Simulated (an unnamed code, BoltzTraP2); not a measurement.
# Strain and the band edges of TlCuI2 (invented, started as CuAu-ordered zincblende)

Aim: how do the band edges of TlCuI2 (invented, started as CuAu-ordered zincblende) move and split under small strains? The cell was relaxed beforehand at this level; its volume lies 19.4 % over that of the starting entry.

Calculated with the unnamed code; DFT PBE, scalar-relativistic, plane waves, PAW.

### Step 1. The structure

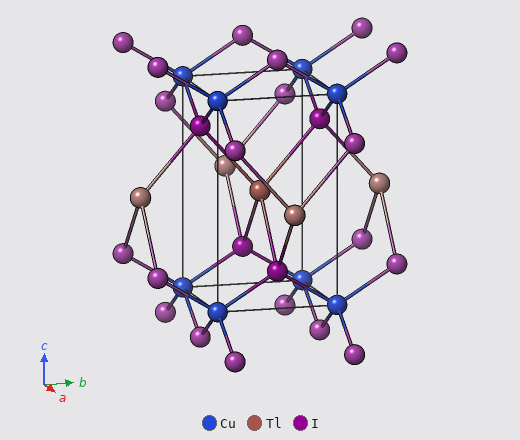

The cell as given, slightly off an axis (copper blue, thallium brown, iodine purple). Some periodic images of atoms are drawn too.

### Step 2. Tighter thresholds

The runs that follow take small differences, which need a base closer to rest than an ordinary relaxation gives.

File input.yaml:

```yaml
crystal:
  lattice:
    - [4.5403956348, 0.0, 0.0]
    - [0.0, 4.5403956348, 0.0]
    - [0.0, 0.0, 7.8722726785]
  atoms:
    - { symbol: Cu, position: [0.0, 0.0, 0.0] }
    - { symbol: Tl, position: [0.5, 0.5, 0.5] }
    - { symbol: I, position: [0.0, 0.5, 0.1768695225] }
    - { symbol: I, position: [0.5, 0.0, 0.8231304775] }
kpoints:
  mp_grid: { grid: [6, 6, 4] }
hamiltonian:
  xc: pbe
scf:
  occupations: { method: fixed }
output:
  forces: true
  stress: true
  eigenvalues: true
relax:
  adjacent_minimum: "off"
  f_tol: 0.001
  max_steps: 60
  cell: { stress_tol: 0.01 }
```

Command:

```console
$ dft run input.yaml --threads 2 --pin off --max-ram 5120MiB --backend cpu --events-out ev --progress --plain --runs-dir out
```

Numbers of over 12 decimals in the logs are rounded to 6 here.

The program printed:

```text
Engine: dft, aarch64-unknown-linux-gnu
Pseudopotentials: kind: paw
Pseudopotential: Cu, paw, valence charge 19, recommended cutoff 420 eV (normal), Cu.paw
Pseudopotential: Tl, paw, valence charge 13, recommended cutoff 420 eV (normal), Tl.paw
Pseudopotential: I, paw, valence charge 17, recommended cutoff 420 eV (normal), I.paw
Functional definition: PBE
  parameter kappa = 0.804
[...]
F+E_penalty+E_count = -33096.44100220 eV   max|allowed force component| = 6.954e-4 eV/Å   (the final SCF, on the basis selected at the relaxed cell)
  cell:  # Å, volume = 162.2242 Å³
    - [4.542224, 0.0, 0]
    - [0.0, 4.542224, 0.0]
    - [0, 0.0, 7.862820]
  atoms:
    - { symbol: Cu, position: [0, 0.0, 0.0] }
    - { symbol: Tl, position: [0.500000, 0.500000, 0.5] }
    - { symbol: I, position: [0, 0.500000, 0.176978] }
    - { symbol: I, position: [0.500000, 0.0, 0.823022] }
[key lines of the parts left out:]
SCF converged after 9 iterations
Free energy (F): -33096.441002 eV
Fermi energy:    5.168872 eV
P = ⅓ Tr σ = 0.0029 GPa (0.029 kbar)
```

The job ended after 34 s (2 threads of Arm Neoverse V2, shared host; peak memory 0.49 GiB).

Step by step:

| step | energy less that of the first step (eV) | largest force component (eV/Å) | pressure (GPa) | volume (Å³) |
| --- | --- | --- | --- | --- |
| 1 | 0.0000 | 0.0049 | -0.01 | 162.29 |
| 2 | 0.0000 | 0.0009 | 0.00 | 162.25 |
| 3 | 0.0000 | 0.0007 | 0.00 | 162.22 |
| 4* | 0.0000 | 0.0007 | 0.00 | 162.22 |

Relaxation steps marked * repeat the geometry before them on a plane-wave basis chosen anew for their cell, so energy and pressure can jump there.

The run keeps the 8 symmetry operations that it works with, so distortions that break them were not tested.

```csv
"conventional cell, symmetrised",before,after,change
a (Å),4.540,4.542,+0.0 %
b (Å),4.540,4.542,+0.0 %
c (Å),7.872,7.863,-0.1 %
volume (Å³/atom),40.57,40.56,-0.0 %
```

Final coordinates:

```xyz
4
Lattice="4.5422 0.0000 0.0000 0.0000 4.5422 0.0000 0.0000 0.0000 7.8628" Properties=species:S:1:pos:R:3 pbc="T T T"
Cu    0.0000    0.0000    0.0000
Tl    2.2711    2.2711    3.9314
I     0.0000    2.2711    1.3915
I     2.2711    0.0000    6.4713
```

Numbers from this step:

- free energy: -33096.4410 eV
- pressure: 0.002906 GPa
- energy per atom: -8274.1103 eV
- volume per atom: 40.56 Å³
- VBM k: 0, 0, -0.5
- CBM k: 0, -0.5, -0.5
- gap on the ground-state mesh: 0.9566 eV
- direct gap on the ground-state mesh: 1.529 eV

The cell shrank by 0.0 % in volume.

### Step 3. Curvature at the band edges

Central differences along 13 directions give the curvature at each extremum. Two step lengths are used, which the caption names.

File input.yaml:

```yaml
crystal:
  lattice:
    - [4.5422244823, 0.0, 0.0]
    - [0.0, 4.5422244823, 0.0]
    - [0.0, 0.0, 7.8628202676]
  atoms:
    - { symbol: Cu, position: [0.0, 0.0, 0.0] }
    - { symbol: Tl, position: [0.5, 0.5, 0.5] }
    - { symbol: I, position: [0.0, 0.5, 0.1769777429] }
    - { symbol: I, position: [0.5, 0.0, 0.8230222571] }
kpoints:
  mp_grid: { grid: [6, 6, 4] }
hamiltonian:
  xc: pbe
scf:
  occupations: { method: gaussian, width: 0.01 }
  n_extra_bands: 10
output:
  eigenvalues: true
  eigenstates:
    kpoints:
      - [0.0, -0.5, -0.5]
      - [0.00578334, -0.5, -0.5]
      - [0.0, -0.49421666, -0.5]
      - [0.0, -0.5, -0.489988746]
      - [0.004089439, -0.495910561, -0.5]
      - [0.004089439, -0.504089439, -0.5]
      - [0.004089439, -0.5, -0.492920975]
      - [0.004089439, -0.5, -0.507079025]
      [... 257 more points cut here ...]
checkpoint:
  read: start.run
  write: ck
  compress: false
  write_wavefunctions: false
  write_every: 100000
```

The program printed:

```text
Warning: checkpoint.read: basis.xc_grid differs: saved 2, current 1 (points along each axis for each point of the dense box; where the key is left out runs that use forces, runs that use the stress, dielectric runs by a finite field, finite-displacement phonons, runs of phonons.displacement_patterns under a GGA or a meta-GGA, phonons by method: dfpt, dielectric runs by the response, runs on support functions, runs on [...]
[...]
--- Band table (eV; the first three rows and the last of 30) ---
  k-point 0: bands = [... 29 lower, 3.9325, 4.6407, 4.8853, 4.8853, 7.6825, 8.0027, 8.4881, 8.4881, ... 6 higher]
  k-point 1: bands = [... 29 lower, 3.8921, 4.8323, 4.8323, 4.8758, 7.3369, 8.1470, 8.6534, 8.6534, ... 6 higher]
  k-point 2: bands = [... 29 lower, 3.8597, 4.7808, 4.7808, 5.1689, 6.9438, 8.3189, 8.5606, 8.8376, ... 6 higher]
  k-point 29: bands = [... 29 lower, 3.7897, 3.8756, 4.0707, 4.0775, 7.1382, 7.1382, 8.6218, 9.3719, ... 6 higher]
[key lines of the parts left out:]
SCF converged after 3 iterations
Free energy (F): -33096.441038 eV
Fermi energy:    5.647176 eV
```

It took 71 s on 2 threads; peak memory 1 GiB.

Numbers from this step:

```yaml
gap: 0.9567 eV
gap_on_the_ground_state_mesh: 0.9567 eV
least_direct_gap_at_the_extrema: 1.529 eV
```

Principal masses from central differences at 0.008 and 0.03 1/Å; none where several bands meet, where no mass tensor could be fitted or where the gap at the point is too small for a parabola. Band extrema:

```csv
band,point,k1,k2,k3,valleys in the zone,degeneracy,E - E_VBM (eV),direct gap there (eV),m1 (m_e),m2 (m_e),m3 (m_e),DOS mass of one valley (m_e),conductivity mass (m_e),non-parabolicity (1/eV)
conduction,R,0,-0.5,-0.5,2,1,0.9567,1.529,0.295,0.472,0.474,0.404,0.394,-
conduction,M,-0.5,-0.5,0,1,2,1.45,2.226,-,-,-,-,-,-
conduction,Z,0,0,-0.5,1,1,1.775,1.775,0.279,0.311,0.311,0.3,0.3,-
valence,Z,0,0,-0.5,1,1,0,1.775,0.36,60.9,60.9,11,1.07,-
valence,Γ,0,0,0,1,2,-0.2835,2.797,-,-,-,-,-,-
```

The refined gap is 0.957 eV, within a few meV of the value on the ground-state mesh. Spin–orbit coupling is left out, and with these heavy atoms it can move the edges and change the masses.

### Step 4. Strained cell: uniform, +0.5 %

Uniform scaling of the cell gives the volume potentials and the stiffness against it.

The cell differs from the one that the last finished run ended in (a 4.542 → 4.565 Å, b 4.542 → 4.565 Å, c 7.863 → 7.902 Å).

File input.yaml:

```yaml
crystal:
  lattice:
    - [4.5649356047, 0.0, 0.0]
    - [0.0, 4.5649356047, 0.0]
    - [0.0, 0.0, 7.902134369]
  atoms:
    - { symbol: Cu, position: [0.0, 0.0, 0.0] }
    - { symbol: Tl, position: [0.5, 0.5, 0.5] }
    - { symbol: I, position: [0.0, 0.5, 0.1769777429] }
    - { symbol: I, position: [0.5, 0.0, 0.8230222571] }
kpoints:
  mp_grid: { grid: [6, 6, 4] }
hamiltonian:
  xc: pbe
scf:
  occupations: { method: gaussian, width: 0.01 }
  n_extra_bands: 8
output:
  forces: true
  stress: true
  eigenvalues: true
  eigenstates:
    kpoints: [[0.0, 0.5, 0.5], [0.5, 0.0, 0.5], [0.5, 0.5, 0.0], [0.0, 0.0, 0.5]]
  write_potential: true
  volumetric_format: npy
relax:
  adjacent_minimum: "off"
  f_tol: 0.002
  max_steps: 30
```

The program printed:

```text
[...]
k-point 29: bands = [... 29 lower, 3.6794, 3.7111, 3.9550, 3.9651, 6.9685, 6.9685, 8.4453, 9.2034, ... 4 higher]
--- Relaxed structure (2 steps of the walk, 2 accepted, 0 SCFs on fresh bases) ---
  F+E_penalty+E_count = -33096.43884522 eV   max|allowed force component| = 7.017e-4 eV/Å
  atoms:
    - { symbol: Cu, position: [0, 0.0, 0.0] }
    - { symbol: Tl, position: [0.5, 0.5, 0.5] }
    - { symbol: I, position: [0, 0.5, 0.176445] }
    - { symbol: I, position: [0.5, 0.0, 0.823555] }
[key lines of the parts left out:]
SCF converged after 6 iterations
Free energy (F): -33096.438845 eV
Fermi energy:    5.490550 eV
P = ⅓ Tr σ = -0.2812 GPa (-2.812 kbar)
```

It took 19 s on 2 threads; peak memory 0.5 GiB; 38 s of CPU time.

No atom moved by 0.005 Å in the relaxation.

From the run's Fermi level; bands 1 to 33 are filled. Levels at the listed points:

| k1 | k2 | k3 | band 31 (eV) | band 32 (eV) | band 33 (eV) | band 34 (eV) | band 35 (eV) | band 36 (eV) |
| --- | --- | --- | --- | --- | --- | --- | --- | --- |
| 0 | 0.5 | 0.5 | -1.377 | -1.074 | -1.027 | 0.4853 | 2.92 | 3.143 |
| 0.5 | 0 | 0.5 | -1.377 | -1.074 | -1.027 | 0.4853 | 2.92 | 3.143 |
| 0.5 | 0.5 | 0 | -1.799 | -1.504 | -1.232 | 0.9795 | 0.9795 | 2.909 |
| 0 | 0 | 0.5 | -0.8467 | -0.8467 | -0.4852 | 1.274 | 2.666 | 2.935 |

The pressure is -0.28 GPa.

### Step 5. Strained cell: uniform, -0.5 %

The same strain reversed: the difference of the two runs gives the linear term.

The cell differs from the one that the last finished run ended in (a 4.565 → 4.520 Å, b 4.565 → 4.520 Å, c 7.902 → 7.824 Å).

Changes to input.yaml since step 4:

```diff
@@ -2,5 +2,5 @@
   lattice:
-    - [4.5649356047, 0.0, 0.0]
-    - [0.0, 4.5649356047, 0.0]
-    - [0.0, 0.0, 7.902134369]
+    - [4.5195133599, 0.0, 0.0]
+    - [0.0, 4.5195133599, 0.0]
+    - [0.0, 0.0, 7.8235061663]
   atoms:
```

The program printed:

```text
[...]
Crystal: 4 atoms, lattice volume = 159.803 Å³
Basis set: ecut = 420 eV, 3099 PW (Γ), exchange–correlation on 64×64×108 points (8 copies of the dense FFT grid, shifted against one another)
Bands: 41, of which v1, the nominal top of the filled ones, is band 33 counted from 1 (32 counted from 0)
Symmetry: 8 space group operations
[...]
k-point 29: bands = [... 29 lower, 3.9020, 4.0448, 4.1886, 4.1920, 7.3108, 7.3108, 8.8008, 9.5430, ... 4 higher]
--- Relaxed structure (3 steps of the walk, 3 accepted, 0 SCFs on fresh bases) ---
  F+E_penalty+E_count = -33096.43865206 eV   max|allowed force component| = 1.226e-3 eV/Å
  atoms:
    - { symbol: Cu, position: [0, 0.0, 0.0] }
    - { symbol: Tl, position: [0.5, 0.5, 0.5] }
    - { symbol: I, position: [0, 0.5, 0.177518] }
    - { symbol: I, position: [0.5, 0.0, 0.822482] }
[key lines of the parts left out:]
SCF converged after 2 iterations
Free energy (F): -33096.438652 eV
Fermi energy:    5.807430 eV
P = ⅓ Tr σ = 0.3105 GPa (3.105 kbar)
```

Elapsed: 24 s, on 2 threads; peak memory 0.49 GiB; 48 s of CPU time.

Hardly anything moved in the relaxation; the energy changed by under 0.2 meV an atom.

From the run's Fermi level; bands 1 to 33 are filled. Levels at the listed points:

```csv
k1,k2,k3,band 31 (eV),band 32 (eV),band 33 (eV),band 34 (eV),band 35 (eV),band 36 (eV)
0,0.5,0.5,-1.433,-1.132,-1.075,0.4706,2.967,3.219
0.5,0,0.5,-1.433,-1.132,-1.075,0.4706,2.967,3.219
0.5,0.5,0,-1.892,-1.593,-1.276,0.9629,0.9629,2.881
0,0,0.5,-0.8868,-0.8868,-0.4706,1.319,2.676,2.89
```

The pressure is 0.31 GPa.

### Step 6. Strained cell: along x, +0.5 %

A stretch along x gives the potentials and stresses for that axis.

The cell differs from the one that the last finished run ended in (a 4.520 → 4.565 Å, b 4.520 → 4.542 Å, c 7.824 → 7.863 Å).

Changes to input.yaml since step 5:

```diff
@@ -2,5 +2,5 @@
   lattice:
-    - [4.5195133599, 0.0, 0.0]
-    - [0.0, 4.5195133599, 0.0]
-    - [0.0, 0.0, 7.8235061663]
+    - [4.5649356047, 0.0, 0.0]
+    - [0.0, 4.5422244823, 0.0]
+    - [0.0, 0.0, 7.8628202676]
   atoms:
```

The program printed:

```text
[...]
Crystal: 4 atoms, lattice volume = 163.035 Å³
Basis set: ecut = 420 eV, 3183 PW (Γ), exchange–correlation on 64×64×108 points (8 copies of the dense FFT grid, shifted against one another)
Bands: 41, of which v1, the nominal top of the filled ones, is band 33 counted from 1 (32 counted from 0)
Symmetry: 4 space group operations
[...]
k-point 47: bands = [... 29 lower, 3.7517, 3.8274, 4.0305, 4.0403, 7.0793, 7.1023, 8.5688, 9.3253, ... 4 higher]
--- Relaxed structure (4 steps of the walk, 4 accepted, 0 SCFs on fresh bases) ---
  F+E_penalty+E_count = -33096.44069650 eV   max|allowed force component| = 9.424e-4 eV/Å
  atoms:
    - { symbol: Cu, position: [0.0, 0.0, -0.000345013] }
    - { symbol: Tl, position: [0.5, 0.5, 0.499895] }
    - { symbol: I, position: [0.0, 0.5, 0.176922] }
    - { symbol: I, position: [0.5, 0.0, 0.823528] }
[key lines of the parts left out:]
SCF converged after 5 iterations
Free energy (F): -33096.440697 eV
Fermi energy:    5.597005 eV
P = ⅓ Tr σ = -0.0827 GPa (-0.827 kbar)
```

Wall time 53 s (2 threads); peak memory 0.56 GiB.

No atom moved by 0.005 Å in the relaxation.

From the run's Fermi level; bands 1 to 33 are filled. Levels at the listed points:

| k1 | k2 | k3 | band 31 (eV) | band 32 (eV) | band 33 (eV) | band 34 (eV) | band 35 (eV) | band 36 (eV) |
| --- | --- | --- | --- | --- | --- | --- | --- | --- |
| 0 | 0.5 | 0.5 | -1.402 | -1.094 | -1.058 | 0.4834 | 2.908 | 3.165 |
| 0.5 | 0 | 0.5 | -1.399 | -1.093 | -1.041 | 0.4912 | 2.949 | 3.171 |
| 0.5 | 0.5 | 0 | -1.833 | -1.534 | -1.25 | 0.9679 | 0.9862 | 2.904 |
| 0 | 0 | 0.5 | -0.8723 | -0.8591 | -0.4834 | 1.287 | 2.656 | 2.917 |

### Step 7. Strained cell: along x, -0.5 %

The same strain reversed: the difference of the two runs gives the linear term.

The cell differs from the one that the last finished run ended in (a 4.565 → 4.520 Å).

Changes to input.yaml since step 6:

```diff
@@ -2,3 +2,3 @@
   lattice:
-    - [4.5649356047, 0.0, 0.0]
+    - [4.5195133599, 0.0, 0.0]
     - [0.0, 4.5422244823, 0.0]
```

The program printed:

```text
[...]
Crystal: 4 atoms, lattice volume = 161.413 Å³
Basis set: ecut = 420 eV, 3163 PW (Γ), exchange–correlation on 64×64×108 points (8 copies of the dense FFT grid, shifted against one another)
Bands: 41, of which v1, the nominal top of the filled ones, is band 33 counted from 1 (32 counted from 0)
Symmetry: 4 space group operations
[...]
k-point 47: bands = [... 29 lower, 3.8321, 3.9239, 4.1114, 4.1152, 7.1735, 7.1975, 8.6747, 9.4197, ... 4 higher]
--- Relaxed structure (4 steps of the walk, 4 accepted, 0 SCFs on fresh bases) ---
  F+E_penalty+E_count = -33096.44063802 eV   max|allowed force component| = 1.039e-3 eV/Å
  atoms:
    - { symbol: Cu, position: [0.0, 0.0, 0.000367134] }
    - { symbol: Tl, position: [0.5, 0.5, 0.500115] }
    - { symbol: I, position: [0.0, 0.5, 0.176984] }
    - { symbol: I, position: [0.5, 0.0, 0.822535] }
[key lines of the parts left out:]
SCF converged after 5 iterations
Free energy (F): -33096.440638 eV
Fermi energy:    5.693621 eV
P = ⅓ Tr σ = 0.0918 GPa (0.918 kbar)
```

Elapsed: 53 s, on 2 threads; peak memory 0.56 GiB.

No atom moved by 0.005 Å in the relaxation.

From the run's Fermi level; bands 1 to 33 are filled. Levels at the listed points:

```
 k1   k2   k3  band 31 (eV)  band 32 (eV)  band 33 (eV)  band 34 (eV)  band 35 (eV)  band 36 (eV)
  0  0.5  0.5        -1.402        -1.107        -1.039        0.4775         2.985         3.203
0.5    0  0.5        -1.407        -1.107        -1.056        0.4691         2.942         3.195
0.5  0.5    0        -1.848        -1.556        -1.255        0.9611        0.9799         2.893
  0    0  0.5       -0.8693       -0.8558       -0.4691          1.31         2.689         2.917
```

### Step 8. Strained cell: along z, +0.5 %

A stretch along z gives the potentials and stresses for that axis.

The cell differs from the one that the last finished run ended in (a 4.520 → 4.542 Å, c 7.863 → 7.902 Å).

Changes to input.yaml since step 7:

```diff
@@ -2,5 +2,5 @@
   lattice:
-    - [4.5195133599, 0.0, 0.0]
+    - [4.5422244823, 0.0, 0.0]
     - [0.0, 4.5422244823, 0.0]
-    - [0.0, 0.0, 7.8628202676]
+    - [0.0, 0.0, 7.902134369]
   atoms:
```

The program printed:

```text
[...]
Crystal: 4 atoms, lattice volume = 163.035 Å³
Basis set: ecut = 420 eV, 3195 PW (Γ), exchange–correlation on 64×64×108 points (8 copies of the dense FFT grid, shifted against one another)
Bands: 41, of which v1, the nominal top of the filled ones, is band 33 counted from 1 (32 counted from 0)
Symmetry: 8 space group operations
[...]
k-point 29: bands = [... 29 lower, 3.7589, 3.8058, 4.0350, 4.0392, 7.0621, 7.0621, 8.5505, 9.2966, ... 4 higher]
--- Relaxed structure (2 steps of the walk, 2 accepted, 0 SCFs on fresh bases) ---
  F+E_penalty+E_count = -33096.44053611 eV   max|allowed force component| = 1.041e-3 eV/Å
  atoms:
    - { symbol: Cu, position: [0.0, 0.0, 0.0] }
    - { symbol: Tl, position: [0.5, 0.5, 0.5] }
    - { symbol: I, position: [0.0, 0.5, 0.1769777429] }
    - { symbol: I, position: [0.5, 0.0, 0.8230222571] }
[key lines of the parts left out:]
SCF converged after 4 iterations
Free energy (F): -33096.440536 eV
Fermi energy:    5.585720 eV
P = ⅓ Tr σ = -0.1165 GPa (-1.165 kbar)
```

Elapsed: 19 s, on 2 threads; peak memory 0.49 GiB.

From the run's Fermi level; bands 1 to 33 are filled. Levels at the listed points:

| k1 | k2 | k3 | band 31 (eV) | band 32 (eV) | band 33 (eV) | band 34 (eV) | band 35 (eV) | band 36 (eV) |
| --- | --- | --- | --- | --- | --- | --- | --- | --- |
| 0 | 0.5 | 0.5 | -1.38 | -1.087 | -1.025 | 0.4715 | 2.955 | 3.174 |
| 0.5 | 0 | 0.5 | -1.38 | -1.087 | -1.025 | 0.4715 | 2.955 | 3.174 |
| 0.5 | 0.5 | 0 | -1.814 | -1.525 | -1.237 | 0.9735 | 0.9735 | 2.898 |
| 0 | 0 | 0.5 | -0.8433 | -0.8433 | -0.4714 | 1.297 | 2.701 | 2.934 |

(Continued in part 2 of 2.)

[Launcher and loader lines and one remark on files are left out of these logs.]

[Logs are printed without paths, hosts, clocks, repeated set-up lines and the standing remarks that a program may print on its own settings, such as how far it seeks lower states.]

[Hosts, paths, dates, database ids (printed as entryN), source tags and the programs' standing remarks are cut or masked in the printed files.]
